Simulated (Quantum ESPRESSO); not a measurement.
# Band gap under strain: 2H-MoOS monolayer

Runs of 2H-MoOS monolayer, by PBE in Quantum ESPRESSO; each point is a run of its own.

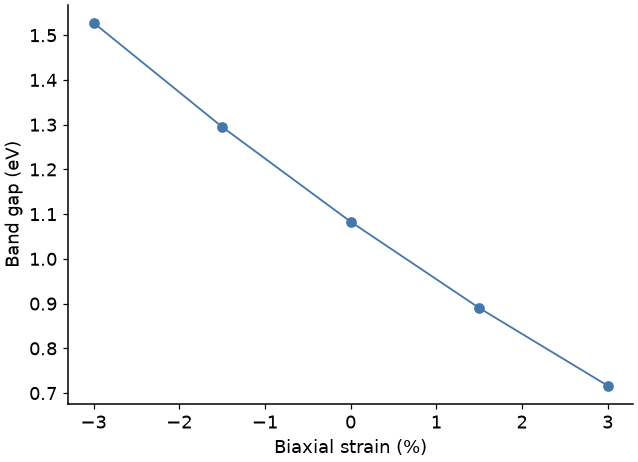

The gap is 1.08 eV in the starting cell, from which the strain counts, 1.53 eV at −3 % and 0.72 eV at +3 %. The gaps are taken between the mesh's k-points, so a finer mesh can make them a little smaller.

Values given without a source come from calculations.

Cost of the run (Quantum ESPRESSO, whole script of 5 runs, PBE, MoSO, k-mesh 18×18×1, cutoff 45 Ry): 5.6 min of wall time on 2 MPI ranks of Arm Neoverse V2, shared host.

[This study's Quantum ESPRESSO runs used version 7.5.]
